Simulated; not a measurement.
Run report: CH$_{3}$FOS, molecular dynamics (part 1 of 5)

CH$_{3}$FOS, computed with RKS PBE-D4/def2-SVP.

It belongs to a series of runs on one base structure; here: dynamics from the highest image of the converged band. Figures and captions count atoms from 1; the log counts them from 0 in places.

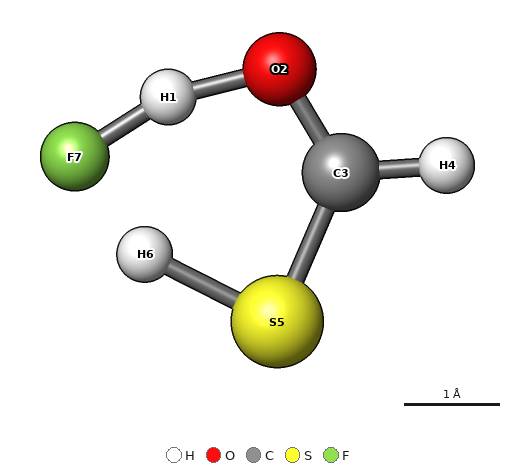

Fig. 1: The starting structure (ball-and-stick view, seen on its broad side; atoms are numbered from 1 in the order of the input).

**The input**
```yaml
crystal:
  periodic: [false, false, false]
  atoms:
    - { symbol: H, position_ang: [-0.979563, 0.631879, 0.205697] }
    - { symbol: O, position_ang: [-0.488832, 0.588773, -0.899228] }
    - { symbol: C, position_ang: [0.535568, -0.152962, -0.818148] }
    - { symbol: H, position_ang: [1.120922, -0.309627, -1.751139] }
    - { symbol: S, position_ang: [1.096347, -0.932274, 0.594339] }
    - { symbol: H, position_ang: [-0.123333, -0.27474, 1.324069] }
    - { symbol: F, position_ang: [-1.16111, 0.448951, 1.344308] }
basis:
  gaussian: { orbitals: def2-SVP }
hamiltonian:
  xc: pbe
  dispersion: d4
md:
  timestep: 0.5
  n_steps: 200
  ensemble: nve
  temperature: 300.0
  initial_velocities: maxwell_boltzmann
  seed: 8320
```

Machine: 2 threads of Intel Xeon @ 2.80GHz (Skylake/Cascade Lake), 24 GiB of memory available, shared host.

Launch command:
```bash
dft run input.yaml --threads 2 --pin off --max-ram 3072MiB --backend cpu --events-out ev --progress --plain --runs-dir out
```

**Log**
```
Engine: dft, x86_64-unknown-linux-gnu
Functional definition: PBE
  parameter kappa = 0.804
  parameter beta = 0.06672455060314922
  exchange = pbe_x(kappa = kappa, mu = beta*pi^2/3)
  correlation = pbe_c(beta = beta)
828 factors; their error is unknown
mean field evaluation 1: about -16661.0649 eV, gradient 5.3e1 eV
mean field evaluation 2: about -16629.0310 eV, gradient 1.3e2 eV
mean field evaluation 4: about -16666.1941 eV, gradient 1.4e1 eV
mean field evaluation 8: about -16666.5673 eV, gradient 8.9e-2 eV
mean field evaluation 16: about -16666.5288 eV, gradient 1.2e-5 eV
mean field -16666.52876354 eV, -612.4836350810 hartree, gradient 1.2e-5 eV, S^2 0.000000; 0 other end points of the search recorded, 0 dependent functions left out
the calculation of the forces begins
reference -16666.52878543 eV, -612.4836358854 hartree; 21, 21 occupied and 54, 54 virtual orbitals, 828 factors
md step     0: t =     0.00 fs  T =   300.0 K  F+E_penalty+E_count = -16666.64360902 eV  E_kin = 0.193890 eV  conserved = -16666.44971902 eV  (28 SCF iters)
these checks for a lower state are left out or cut short: starts, cluster_reference, orbital_swaps, neighbouring_geometries, increment
828 factors; their error is unknown
mean field -16666.52419839 eV, -612.4834673150 hartree, gradient 8.4e-6 eV, S^2 0.000000; 0 other end points of the search recorded, 0 dependent functions left out
the calculation of the forces begins
reference -16666.52422026 eV, -612.4834681185 hartree; 21, 21 occupied and 54, 54 virtual orbitals, 828 factors
md step     1: t =     0.50 fs  T =   293.1 K  F+E_penalty+E_count = -16666.63911799 eV  E_kin = 0.189432 eV  conserved = -16666.44968634 eV  (33 SCF iters)
[... from here on the SCF iterations and repeated set-up lines of each step are left out, up to the last step ...]
md step     2: t =     1.00 fs  T =   273.7 K  F+E_penalty+E_count = -16666.62643042 eV  E_kin = 0.176912 eV  conserved = -16666.44951807 eV  (33 SCF iters)
md step     3: t =     1.50 fs  T =   246.1 K  F+E_penalty+E_count = -16666.60830317 eV  E_kin = 0.159047 eV  conserved = -16666.44925576 eV  (33 SCF iters)
md step     4: t =     2.00 fs  T =   216.5 K  F+E_penalty+E_count = -16666.58888715 eV  E_kin = 0.139893 eV  conserved = -16666.44899366 eV  (33 SCF iters)
md step     5: t =     2.50 fs  T =   191.0 K  F+E_penalty+E_count = -16666.57227727 eV  E_kin = 0.123441 eV  conserved = -16666.44883669 eV  (33 SCF iters)
md step     6: t =     3.00 fs  T =   173.4 K  F+E_penalty+E_count = -16666.56092216 eV  E_kin = 0.112080 eV  conserved = -16666.44884219 eV  (33 SCF iters)
md step     7: t =     3.50 fs  T =   163.7 K  F+E_penalty+E_count = -16666.55476446 eV  E_kin = 0.105780 eV  conserved = -16666.44898432 eV  (32 SCF iters)
md step     8: t =     4.00 fs  T =   158.5 K  F+E_penalty+E_count = -16666.55162011 eV  E_kin = 0.102446 eV  conserved = -16666.44917413 eV  (32 SCF iters)
md step     9: t =     4.50 fs  T =   153.5 K  F+E_penalty+E_count = -16666.54851159 eV  E_kin = 0.099196 eV  conserved = -16666.44931563 eV  (32 SCF iters)
md step    10: t =     5.00 fs  T =   145.1 K  F+E_penalty+E_count = -16666.54313373 eV  E_kin = 0.093778 eV  conserved = -16666.44935544 eV  (32 SCF iters)
md step    11: t =     5.50 fs  T =   132.2 K  F+E_penalty+E_count = -16666.53472150 eV  E_kin = 0.085430 eV  conserved = -16666.44929187 eV  (33 SCF iters)
md step    12: t =     6.00 fs  T =   116.0 K  F+E_penalty+E_count = -16666.52411762 eV  E_kin = 0.074957 eV  conserved = -16666.44916107 eV  (33 SCF iters)
md step    13: t =     6.50 fs  T =    99.4 K  F+E_penalty+E_count = -16666.51325708 eV  E_kin = 0.064247 eV  conserved = -16666.44901017 eV  (33 SCF iters)
md step    14: t =     7.00 fs  T =    86.0 K  F+E_penalty+E_count = -16666.50444523 eV  E_kin = 0.055565 eV  conserved = -16666.44888003 eV  (34 SCF iters)
md step    15: t =     7.50 fs  T =    78.8 K  F+E_penalty+E_count = -16666.49970411 eV  E_kin = 0.050905 eV  conserved = -16666.44879881 eV  (34 SCF iters)
md step    16: t =     8.00 fs  T =    79.7 K  F+E_penalty+E_count = -16666.50030884 eV  E_kin = 0.051527 eV  conserved = -16666.44878135 eV  (34 SCF iters)
md step    17: t =     8.50 fs  T =    89.3 K  F+E_penalty+E_count = -16666.50653091 eV  E_kin = 0.057699 eV  conserved = -16666.44883198 eV  (28 SCF iters)
md step    18: t =     9.00 fs  T =   106.2 K  F+E_penalty+E_count = -16666.51756077 eV  E_kin = 0.068615 eV  conserved = -16666.44894565 eV  (33 SCF iters)
md step    19: t =     9.50 fs  T =   127.6 K  F+E_penalty+E_count = -16666.53159323 eV  E_kin = 0.082486 eV  conserved = -16666.44910733 eV  (33 SCF iters)
md step    20: t =    10.00 fs  T =   149.8 K  F+E_penalty+E_count = -16666.54608406 eV  E_kin = 0.096794 eV  conserved = -16666.44928979 eV  (33 SCF iters)
md step    21: t =    10.50 fs  T =   168.3 K  F+E_penalty+E_count = -16666.55820420 eV  E_kin = 0.108752 eV  conserved = -16666.44945253 eV  (33 SCF iters)
md step    22: t =    11.00 fs  T =   179.4 K  F+E_penalty+E_count = -16666.56549367 eV  E_kin = 0.115948 eV  conserved = -16666.44954607 eV  (32 SCF iters)
md step    23: t =    11.50 fs  T =   181.2 K  F+E_penalty+E_count = -16666.56663023 eV  E_kin = 0.117103 eV  conserved = -16666.44952679 eV  (31 SCF iters)
md step    24: t =    12.00 fs  T =   174.4 K  F+E_penalty+E_count = -16666.56207628 eV  E_kin = 0.112696 eV  conserved = -16666.44938050 eV  (31 SCF iters)
md step    25: t =    12.50 fs  T =   162.6 K  F+E_penalty+E_count = -16666.55424169 eV  E_kin = 0.105096 eV  conserved = -16666.44914582 eV  (31 SCF iters)
md step    26: t =    13.00 fs  T =   151.5 K  F+E_penalty+E_count = -16666.54684477 eV  E_kin = 0.097932 eV  conserved = -16666.44891241 eV  (31 SCF iters)
md step    27: t =    13.50 fs  T =   146.6 K  F+E_penalty+E_count = -16666.54352158 eV  E_kin = 0.094738 eV  conserved = -16666.44878342 eV  (31 SCF iters)
md step    28: t =    14.00 fs  T =   150.8 K  F+E_penalty+E_count = -16666.54627151 eV  E_kin = 0.097457 eV  conserved = -16666.44881497 eV  (31 SCF iters)
md step    29: t =    14.50 fs  T =   163.5 K  F+E_penalty+E_count = -16666.55461813 eV  E_kin = 0.105638 eV  conserved = -16666.44898004 eV  (31 SCF iters)
md step    30: t =    15.00 fs  T =   180.8 K  F+E_penalty+E_count = -16666.56600897 eV  E_kin = 0.116821 eV  conserved = -16666.44918759 eV  (31 SCF iters)
md step    31: t =    15.50 fs  T =   197.8 K  F+E_penalty+E_count = -16666.57718562 eV  E_kin = 0.127847 eV  conserved = -16666.44933910 eV  (31 SCF iters)
md step    32: t =    16.00 fs  T =   210.9 K  F+E_penalty+E_count = -16666.58569385 eV  E_kin = 0.136316 eV  conserved = -16666.44937819 eV  (31 SCF iters)
md step    33: t =    16.50 fs  T =   218.9 K  F+E_penalty+E_count = -16666.59078403 eV  E_kin = 0.141478 eV  conserved = -16666.44930563 eV  (31 SCF iters)
md step    34: t =    17.00 fs  T =   223.3 K  F+E_penalty+E_count = -16666.59345821 eV  E_kin = 0.144296 eV  conserved = -16666.44916212 eV  (31 SCF iters)
md step    35: t =    17.50 fs  T =   227.3 K  F+E_penalty+E_count = -16666.59588260 eV  E_kin = 0.146878 eV  conserved = -16666.44900465 eV  (28 SCF iters)
md step    36: t =    18.00 fs  T =   234.6 K  F+E_penalty+E_count = -16666.60052706 eV  E_kin = 0.151639 eV  conserved = -16666.44888807 eV  (31 SCF iters)
md step    37: t =    18.50 fs  T =   248.3 K  F+E_penalty+E_count = -16666.60931155 eV  E_kin = 0.160453 eV  conserved = -16666.44885859 eV  (33 SCF iters)
md step    38: t =    19.00 fs  T =   269.1 K  F+E_penalty+E_count = -16666.62288569 eV  E_kin = 0.173931 eV  conserved = -16666.44895493 eV  (33 SCF iters)
md step    39: t =    19.50 fs  T =   295.3 K  F+E_penalty+E_count = -16666.64006787 eV  E_kin = 0.190865 eV  conserved = -16666.44920318 eV  (33 SCF iters)
md step    40: t =    20.00 fs  T =   321.7 K  F+E_penalty+E_count = -16666.65750177 eV  E_kin = 0.207893 eV  conserved = -16666.44960898 eV  (33 SCF iters)
md step    41: t =    20.50 fs  T =   339.7 K  F+E_penalty+E_count = -16666.66969365 eV  E_kin = 0.219565 eV  conserved = -16666.45012893 eV  (32 SCF iters)
md step    42: t =    21.00 fs  T =   339.2 K  F+E_penalty+E_count = -16666.66983377 eV  E_kin = 0.219204 eV  conserved = -16666.45062950 eV  (32 SCF iters)
md step    43: t =    21.50 fs  T =   311.2 K  F+E_penalty+E_count = -16666.65196258 eV  E_kin = 0.201102 eV  conserved = -16666.45086098 eV  (31 SCF iters)
md step    44: t =    22.00 fs  T =   254.0 K  F+E_penalty+E_count = -16666.61468863 eV  E_kin = 0.164154 eV  conserved = -16666.45053433 eV  (31 SCF iters)
md step    45: t =    22.50 fs  T =   178.8 K  F+E_penalty+E_count = -16666.56512272 eV  E_kin = 0.115552 eV  conserved = -16666.44957025 eV  (31 SCF iters)
md step    46: t =    23.00 fs  T =   109.9 K  F+E_penalty+E_count = -16666.51939590 eV  E_kin = 0.071022 eV  conserved = -16666.44837365 eV  (31 SCF iters)
md step    47: t =    23.50 fs  T =    75.1 K  F+E_penalty+E_count = -16666.49624342 eV  E_kin = 0.048546 eV  conserved = -16666.44769763 eV  (31 SCF iters)
md step    48: t =    24.00 fs  T =    89.9 K  F+E_penalty+E_count = -16666.50606988 eV  E_kin = 0.058086 eV  conserved = -16666.44798399 eV  (31 SCF iters)
md step    49: t =    24.50 fs  T =   148.1 K  F+E_penalty+E_count = -16666.54464962 eV  E_kin = 0.095711 eV  conserved = -16666.44893837 eV  (31 SCF iters)
md step    50: t =    25.00 fs  T =   227.9 K  F+E_penalty+E_count = -16666.59717928 eV  E_kin = 0.147263 eV  conserved = -16666.44991606 eV  (31 SCF iters)
md step    51: t =    25.50 fs  T =   305.0 K  F+E_penalty+E_count = -16666.64761092 eV  E_kin = 0.197095 eV  conserved = -16666.45051589 eV  (31 SCF iters)
md step    52: t =    26.00 fs  T =   362.5 K  F+E_penalty+E_count = -16666.68501005 eV  E_kin = 0.234308 eV  conserved = -16666.45070179 eV  (32 SCF iters)
md step    53: t =    26.50 fs  T =   393.2 K  F+E_penalty+E_count = -16666.70470563 eV  E_kin = 0.254107 eV  conserved = -16666.45059895 eV  (29 SCF iters)
md step    54: t =    27.00 fs  T =   396.8 K  F+E_penalty+E_count = -16666.70677685 eV  E_kin = 0.256447 eV  conserved = -16666.45033034 eV  (32 SCF iters)
md step    55: t =    27.50 fs  T =   378.0 K  F+E_penalty+E_count = -16666.69427228 eV  E_kin = 0.244292 eV  conserved = -16666.44998065 eV  (33 SCF iters)
md step    56: t =    28.00 fs  T =   343.9 K  F+E_penalty+E_count = -16666.67186873 eV  E_kin = 0.222260 eV  conserved = -16666.44960859 eV  (33 SCF iters)
md step    57: t =    28.50 fs  T =   302.7 K  F+E_penalty+E_count = -16666.64487187 eV  E_kin = 0.195610 eV  conserved = -16666.44926200 eV  (33 SCF iters)
md step    58: t =    29.00 fs  T =   262.1 K  F+E_penalty+E_count = -16666.61840257 eV  E_kin = 0.169425 eV  conserved = -16666.44897717 eV  (33 SCF iters)
md step    59: t =    29.50 fs  T =   229.0 K  F+E_penalty+E_count = -16666.59675906 eV  E_kin = 0.147981 eV  conserved = -16666.44877832 eV  (33 SCF iters)
md step    60: t =    30.00 fs  T =   207.8 K  F+E_penalty+E_count = -16666.58297560 eV  E_kin = 0.134298 eV  conserved = -16666.44867777 eV  (33 SCF iters)
md step    61: t =    30.50 fs  T =   201.0 K  F+E_penalty+E_count = -16666.57858359 eV  E_kin = 0.129907 eV  conserved = -16666.44867690 eV  (33 SCF iters)
md step    62: t =    31.00 fs  T =   208.6 K  F+E_penalty+E_count = -16666.58356365 eV  E_kin = 0.134797 eV  conserved = -16666.44876675 eV  (33 SCF iters)
md step    63: t =    31.50 fs  T =   228.3 K  F+E_penalty+E_count = -16666.59648121 eV  E_kin = 0.147554 eV  conserved = -16666.44892707 eV  (34 SCF iters)
md step    64: t =    32.00 fs  T =   256.4 K  F+E_penalty+E_count = -16666.61481643 eV  E_kin = 0.165692 eV  conserved = -16666.44912484 eV  (34 SCF iters)
md step    65: t =    32.50 fs  T =   288.1 K  F+E_penalty+E_count = -16666.63550295 eV  E_kin = 0.186188 eV  conserved = -16666.44931489 eV  (34 SCF iters)
md step    66: t =    33.00 fs  T =   319.1 K  F+E_penalty+E_count = -16666.65565040 eV  E_kin = 0.206203 eV  conserved = -16666.44944741 eV  (34 SCF iters)
md step    67: t =    33.50 fs  T =   346.3 K  F+E_penalty+E_count = -16666.67331993 eV  E_kin = 0.223835 eV  conserved = -16666.44948499 eV  (33 SCF iters)
md step    68: t =    34.00 fs  T =   369.3 K  F+E_penalty+E_count = -16666.68807581 eV  E_kin = 0.238646 eV  conserved = -16666.44942937 eV  (33 SCF iters)
md step    69: t =    34.50 fs  T =   389.3 K  F+E_penalty+E_count = -16666.70093266 eV  E_kin = 0.251594 eV  conserved = -16666.44933863 eV  (33 SCF iters)
md step    70: t =    35.00 fs  T =   408.7 K  F+E_penalty+E_count = -16666.71345472 eV  E_kin = 0.264138 eV  conserved = -16666.44931680 eV  (33 SCF iters)
md step    71: t =    35.50 fs  T =   428.2 K  F+E_penalty+E_count = -16666.72620204 eV  E_kin = 0.276738 eV  conserved = -16666.44946368 eV  (28 SCF iters)
md step    72: t =    36.00 fs  T =   444.8 K  F+E_penalty+E_count = -16666.73729140 eV  E_kin = 0.287487 eV  conserved = -16666.44980475 eV  (32 SCF iters)
md step    73: t =    36.50 fs  T =   451.6 K  F+E_penalty+E_count = -16666.74208975 eV  E_kin = 0.291841 eV  conserved = -16666.45024826 eV  (32 SCF iters)
md step    74: t =    37.00 fs  T =   439.5 K  F+E_penalty+E_count = -16666.73465646 eV  E_kin = 0.284057 eV  conserved = -16666.45059935 eV  (32 SCF iters)
md step    75: t =    37.50 fs  T =   402.4 K  F+E_penalty+E_count = -16666.71068971 eV  E_kin = 0.260057 eV  conserved = -16666.45063245 eV  (29 SCF iters)
md step    76: t =    38.00 fs  T =   341.4 K  F+E_penalty+E_count = -16666.67084528 eV  E_kin = 0.220639 eV  conserved = -16666.45020590 eV  (30 SCF iters)
md step    77: t =    38.50 fs  T =   268.1 K  F+E_penalty+E_count = -16666.62268268 eV  E_kin = 0.173299 eV  conserved = -16666.44938331 eV  (31 SCF iters)
md step    78: t =    39.00 fs  T =   202.7 K  F+E_penalty+E_count = -16666.57948086 eV  E_kin = 0.131003 eV  conserved = -16666.44847747 eV  (31 SCF iters)
md step    79: t =    39.50 fs  T =   166.3 K  F+E_penalty+E_count = -16666.55540298 eV  E_kin = 0.107479 eV  conserved = -16666.44792375 eV  (32 SCF iters)
md step    80: t =    40.00 fs  T =   171.7 K  F+E_penalty+E_count = -16666.55899546 eV  E_kin = 0.110989 eV  conserved = -16666.44800682 eV  (32 SCF iters)
md step    81: t =    40.50 fs  T =   217.1 K  F+E_penalty+E_count = -16666.58897384 eV  E_kin = 0.140315 eV  conserved = -16666.44865930 eV  (31 SCF iters)
md step    82: t =    41.00 fs  T =   287.2 K  F+E_penalty+E_count = -16666.63516907 eV  E_kin = 0.185642 eV  conserved = -16666.44952736 eV  (31 SCF iters)
md step    83: t =    41.50 fs  T =   361.3 K  F+E_penalty+E_count = -16666.68372418 eV  E_kin = 0.233486 eV  conserved = -16666.45023777 eV  (31 SCF iters)
md step    84: t =    42.00 fs  T =   421.1 K  F+E_penalty+E_count = -16666.72275217 eV  E_kin = 0.272143 eV  conserved = -16666.45060924 eV  (31 SCF iters)
md step    85: t =    42.50 fs  T =   455.9 K  F+E_penalty+E_count = -16666.74534021 eV  E_kin = 0.294678 eV  conserved = -16666.45066224 eV  (31 SCF iters)
md step    86: t =    43.00 fs  T =   462.7 K  F+E_penalty+E_count = -16666.74956999 eV  E_kin = 0.299065 eV  conserved = -16666.45050473 eV  (31 SCF iters)
md step    87: t =    43.50 fs  T =   443.9 K  F+E_penalty+E_count = -16666.73709083 eV  E_kin = 0.286861 eV  conserved = -16666.45022946 eV  (32 SCF iters)
md step    88: t =    44.00 fs  T =   405.2 K  F+E_penalty+E_count = -16666.71174984 eV  E_kin = 0.261868 eV  conserved = -16666.44988185 eV  (31 SCF iters)
md step    89: t =    44.50 fs  T =   354.9 K  F+E_penalty+E_count = -16666.67882278 eV  E_kin = 0.229342 eV  conserved = -16666.44948087 eV  (28 SCF iters)
md step    90: t =    45.00 fs  T =   302.5 K  F+E_penalty+E_count = -16666.64458689 eV  E_kin = 0.195529 eV  conserved = -16666.44905767 eV  (31 SCF iters)
md step    91: t =    45.50 fs  T =   258.5 K  F+E_penalty+E_count = -16666.61571510 eV  E_kin = 0.167040 eV  conserved = -16666.44867560 eV  (31 SCF iters)
md step    92: t =    46.00 fs  T =   231.8 K  F+E_penalty+E_count = -16666.59822182 eV  E_kin = 0.149806 eV  conserved = -16666.44841625 eV  (32 SCF iters)
md step    93: t =    46.50 fs  T =   228.7 K  F+E_penalty+E_count = -16666.59617902 eV  E_kin = 0.147838 eV  conserved = -16666.44834139 eV  (31 SCF iters)
md step    94: t =    47.00 fs  T =   251.1 K  F+E_penalty+E_count = -16666.61076150 eV  E_kin = 0.162298 eV  conserved = -16666.44846376 eV  (31 SCF iters)
md step    95: t =    47.50 fs  T =   296.0 K  F+E_penalty+E_count = -16666.64004748 eV  E_kin = 0.191294 eV  conserved = -16666.44875340 eV  (31 SCF iters)
md step    96: t =    48.00 fs  T =   356.4 K  F+E_penalty+E_count = -16666.67948572 eV  E_kin = 0.230311 eV  conserved = -16666.44917453 eV  (31 SCF iters)
md step    97: t =    48.50 fs  T =   422.1 K  F+E_penalty+E_count = -16666.72251740 eV  E_kin = 0.272804 eV  conserved = -16666.44971316 eV  (31 SCF iters, 3 dispersion substeps)
md step    98: t =    49.00 fs  T =   480.6 K  F+E_penalty+E_count = -16666.76095507 eV  E_kin = 0.310594 eV  conserved = -16666.45036141 eV  (31 SCF iters, 3 dispersion substeps)
md step    99: t =    49.50 fs  T =   517.3 K  F+E_penalty+E_count = -16666.78535227 eV  E_kin = 0.334301 eV  conserved = -16666.45105146 eV  (31 SCF iters, 3 dispersion substeps)
md step   100: t =    50.00 fs  T =   517.9 K  F+E_penalty+E_count = -16666.78631942 eV  E_kin = 0.334750 eV  conserved = -16666.45156945 eV  (31 SCF iters, 3 dispersion substeps)
md step   101: t =    50.50 fs  T =   474.1 K  F+E_penalty+E_count = -16666.75792627 eV  E_kin = 0.306381 eV  conserved = -16666.45154477 eV  (31 SCF iters, 3 dispersion substeps)
md step   102: t =    51.00 fs  T =   390.6 K  F+E_penalty+E_count = -16666.70309161 eV  E_kin = 0.252444 eV  conserved = -16666.45064798 eV  (31 SCF iters, 3 dispersion substeps)
md step   103: t =    51.50 fs  T =   292.1 K  F+E_penalty+E_count = -16666.63781797 eV  E_kin = 0.188810 eV  conserved = -16666.44900826 eV  (31 SCF iters, 3 dispersion substeps)
md step   104: t =    52.00 fs  T =   218.0 K  F+E_penalty+E_count = -16666.58835425 eV  E_kin = 0.140879 eV  conserved = -16666.44747485 eV  (31 SCF iters, 3 dispersion substeps)
md step   105: t =    52.50 fs  T =   202.8 K  F+E_penalty+E_count = -16666.57821584 eV  E_kin = 0.131072 eV  conserved = -16666.44714358 eV  (31 SCF iters, 3 dispersion substeps)
md step   106: t =    53.00 fs  T =   253.8 K  F+E_penalty+E_count = -16666.61234012 eV  E_kin = 0.164004 eV  conserved = -16666.44833626 eV  (31 SCF iters, 3 dispersion substeps)
md step   107: t =    53.50 fs  T =   344.0 K  F+E_penalty+E_count = -16666.67258104 eV  E_kin = 0.222350 eV  conserved = -16666.45023080 eV  (31 SCF iters, 3 dispersion substeps)
md step   108: t =    54.00 fs  T =   429.9 K  F+E_penalty+E_count = -16666.72952283 eV  E_kin = 0.277857 eV  conserved = -16666.45166573 eV  (28 SCF iters, 3 dispersion substeps)
md step   109: t =    54.50 fs  T =   475.8 K  F+E_penalty+E_count = -16666.75960993 eV  E_kin = 0.307539 eV  conserved = -16666.45207083 eV  (31 SCF iters, 3 dispersion substeps)
md step   110: t =    55.00 fs  T =   468.5 K  F+E_penalty+E_count = -16666.75435082 eV  E_kin = 0.302765 eV  conserved = -16666.45158615 eV  (31 SCF iters, 3 dispersion substeps)
md step   111: t =    55.50 fs  T =   415.4 K  F+E_penalty+E_count = -16666.71910850 eV  E_kin = 0.268458 eV  conserved = -16666.45065027 eV  (31 SCF iters, 3 dispersion substeps)
md step   112: t =    56.00 fs  T =   336.1 K  F+E_penalty+E_count = -16666.66689886 eV  E_kin = 0.217239 eV  conserved = -16666.44965984 eV  (31 SCF iters, 3 dispersion substeps)
md step   113: t =    56.50 fs  T =   252.9 K  F+E_penalty+E_count = -16666.61229901 eV  E_kin = 0.163434 eV  conserved = -16666.44886490 eV  (31 SCF iters, 3 dispersion substeps)
```

Cost: the PBE-D4/def2-SVP dynamics run behind this (7 atoms in its input) took 2.6 min of wall time on 2 threads of Intel Xeon at 2.8 GHz (Skylake/Cascade Lake). The machine was shared, so the time is rough. The program was a development build.
